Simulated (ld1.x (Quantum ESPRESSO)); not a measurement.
## Pseudopotential generation, with input and output: Bi

Bismuth (Bi, Z = 83), core [Kr] 4d10 4f14 5s2, reference valence 5p6 5d10 6s1.5 6p3.5, valence charge 21. Level asked for: PAW potential, BLYP, scalar-relativistic, made with ld1.x (Quantum ESPRESSO) 7.5.

### The input
```
 &input
   title='Bi', zed=83., rel=1, dft='BLYP', iswitch=3,
   config='[Xe] 4f14 5d10 6s1.5 6p3.5',
   nld=3, rlderiv=2.20, eminld=-9.0, emaxld=5.0, deld=0.04
 /
 &inputp
   pseudotype=3, lpaw=.true., tm=.true., lloc=-1, rcloc=1.60,
   nlcc=.false.,
   which_augfun='PSQ', rmatch_augfun_nc=.true.,
   file_pseudopw='Bi.UPF', file_wfcaegen='ae.wfc', file_wfcncgen='nc.wfc', file_beta='beta', file_chi='chi', file_wfcusgen='us.wfc'
 /
6
6S  1  0   1.50   0.00  1.65  1.90  0.0
6S  1  0   0.00  -0.25  1.65  1.90  0.0
5P  2  1   6.00   0.00  0.40  0.50  0.0
6P  3  1   3.50   0.00  0.40  0.50  0.0
5D  3  2  10.00   0.00  1.45  2.00  0.0
5D  3  2   0.00  -0.40  1.45  2.00  0.0
 &test
   configts(1)='5p6 5d10 6s1.5 6p3.5'
 /
```

Command:
```bash
ld1.x < Bi.in > Bi.out
```

### Log
```
     Program LD1 v.7.5
     --------------------------- All-electron run ----------------------------

     Bi
     scalar relativistic calculation

     atomic number is 83.00
     dft =BLYP   lsd =0 sic =0 latt =0  beta=0.20 tr2=1.0E-14
     Exchange-correlation= BLYP
                           (   1   3   1   3   0   0   0)
     mesh =1283 r(mesh) = 100.09897 a.u. xmin = -7.00 dx = 0.01250
     1 Ry =  13.60569312 eV, c = 137.03599908

     n l     nl                  e(Ry)          e(Ha)          e(eV)
     1 0     1S 1( 2.00)     -6666.1758     -3333.0879    -90697.9428
     2 0     2S 1( 2.00)     -1197.7654      -598.8827    -16296.4289
     2 1     2P 1( 6.00)     -1024.3625      -512.1812    -13937.1614
     3 0     3S 1( 2.00)      -289.1497      -144.5749     -3934.0827
     3 1     3P 1( 6.00)      -239.6279      -119.8140     -3260.3042
     4 0     4S 1( 2.00)       -66.3886       -33.1943      -903.2633
     4 1     4P 1( 6.00)       -50.1683       -25.0841      -682.5740
     3 2     3D 1(10.00)      -189.9585       -94.9792     -2584.5164
     5 0     5S 1( 2.00)       -11.6503        -5.8252      -158.5110
     5 1     5P 1( 6.00)        -7.0924        -3.5462       -96.4977
     4 2     4D 1(10.00)       -31.6522       -15.8261      -430.6503
     4 3     4F 1(14.00)       -11.2629        -5.6314      -153.2394
     5 2     5D 1(10.00)        -2.0332        -1.0166       -27.6637
     6 0     6S 1( 1.50)        -1.0950        -0.5475       -14.8983
     6 1     6P 1( 3.50)        -0.3517        -0.1759        -4.7855

     final scf error:  1.0E-15 reached in  26 iterations

     Etot =  -43063.359709 Ry,  -21531.679855 Ha, -585906.857050 eV

     Ekin =   48868.302400 Ry,   24434.151200 Ha,  664887.125890 eV
     Encl = -107659.227065 Ry,  -53829.613532 Ha,-1464778.405300 eV
     Eh   =   16518.705721 Ry,    8259.352861 Ha,  224748.440833 eV
     Exc  =    -791.140765 Ry,    -395.570383 Ha,  -10764.018472 eV

     normalization and overlap integrals

     s(1S/1S) =  1.000000  <r> =   0.0158  <r2> =    0.0003  r(max) =   0.0096
     s(2S/2S) =  1.000000  <r> =   0.0665  <r2> =    0.0052  r(max) =   0.0561
     s(2P/2P) =  1.000000  <r> =   0.0605  <r2> =    0.0045  r(max) =   0.0471
     s(3S/3S) =  1.000000  <r> =   0.1716  <r2> =    0.0337  r(max) =   0.1582
     s(3P/3P) =  1.000000  <r> =   0.1737  <r2> =    0.0350  r(max) =   0.1582
     s(4S/4S) =  1.000000  <r> =   0.3770  <r2> =    0.1604  r(max) =   0.3565
     s(4P/4P) =  1.000000  <r> =   0.4026  <r2> =    0.1841  r(max) =   0.3748
     s(3D/3D) =  1.000000  <r> =   0.1575  <r2> =    0.0290  r(max) =   0.1295
     s(5S/5S) =  1.000000  <r> =   0.8304  <r2> =    0.7722  r(max) =   0.7739
     s(5P/5P) =  1.000000  <r> =   0.9477  <r2> =    1.0122  r(max) =   0.8553
     s(4D/4D) =  1.000000  <r> =   0.4225  <r2> =    0.2059  r(max) =   0.3795
     s(4F/4F) =  1.000000  <r> =   0.4411  <r2> =    0.2322  r(max) =   0.3434
     s(5D/5D) =  1.000000  <r> =   1.2331  <r2> =    1.7606  r(max) =   1.0316
     s(6S/6S) =  1.000000  <r> =   2.1561  <r2> =    5.2631  r(max) =   1.8564
     s(6P/6P) =  1.000000  <r> =   3.0210  <r2> =   10.5895  r(max) =   2.4441

     ------------------------ End of All-electron run ------------------------

     --------------------- Generating PAW atomic setup --------------------

      Generating local potential from pseudized AE potential:
      Matching radius rcloc =   1.6000

      Local pseudo, rcloc= 1.618 Estimated cut-off energy=     9.62 Ry

      Computing core charge for PAW:

       r > 0.69 : true rho core
       r < 0.69 : rho core = a sin(br)/r    a=  59.76  b=   3.81

      Integrated core pseudo-charge :  15.15
      Wfc-us  6S rcutus= 1.880  Estimated cut-off energy=    12.63 Ry
      Wfc-us  6S rcutus= 1.880  Estimated cut-off energy=    13.82 Ry
      Wfc-us  5P rcutus= 0.500  Estimated cut-off energy=   524.40 Ry
      Wfc-us  6P rcutus= 0.500  Estimated cut-off energy=   549.80 Ry
      Wfc-us  5D rcutus= 1.976  Estimated cut-off energy=    31.06 Ry
      Wfc-us  5D rcutus= 1.976  Estimated cut-off energy=    52.31 Ry

     Required augmentation: PSQ   radius:    2.000000

     Q pseudized with Bessel functions
     Expected ecutrho=    1987.2503 due to l1=  1   l2=  2

 %%%%%%%%%%%%%%%%%%%%%%%%%%%%%%%%%%%%%%%%%%%%%%%%%%%%%%%%%%%%%%%%%%%%%%%%%%%%%%
     Error in routine new_paw_hamiltonian (1):
     negative rho
 %%%%%%%%%%%%%%%%%%%%%%%%%%%%%%%%%%%%%%%%%%%%%%%%%%%%%%%%%%%%%%%%%%%%%%%%%%%%%%

     stopping ...
```

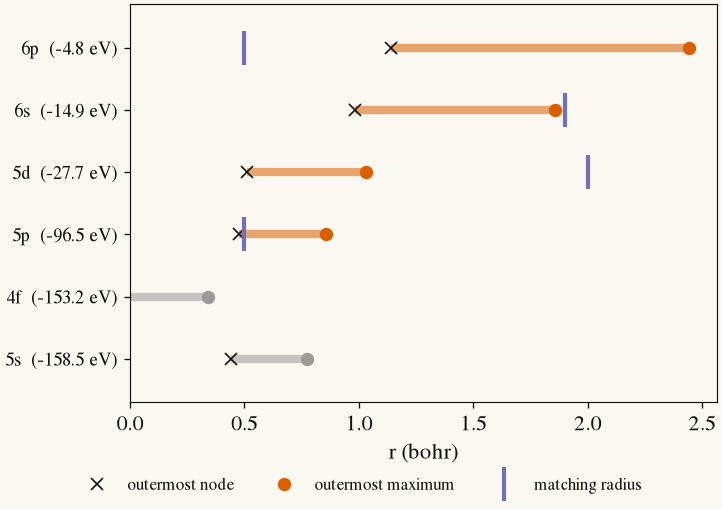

**Figure 1.** Outer shells of the all-electron reference atom: each bar runs from the outermost node (or the nucleus) to the outermost maximum of u(r); the tick is the radius chosen for the pseudo-wave. Shells without a tick have no pseudo-wave of their own. Levels, nodes and maxima are from ld1.x, scalar-relativistic.

- Radii against the shells: 5p: 0.50 bohr, between node and maximum; 5d: 2.00 bohr, outside the maximum; 6s: 1.90 bohr, outside the maximum; 6p: 0.50 bohr, inside the outermost node.

### What the run reported

| quantity | value |
| --- | --- |
| outcome | ended with an error |
| hardware | 1 CPU thread, shared host |

### Diagnosis

The generator stopped with the message “new_paw_hamiltonian: negative rho”. In words: the spherical valence density built from the smooth waves and the augmentation charge turned negative at some radius.

Run time: the run behind this lasted 0.24 s of wall time on one thread (processor not recorded).
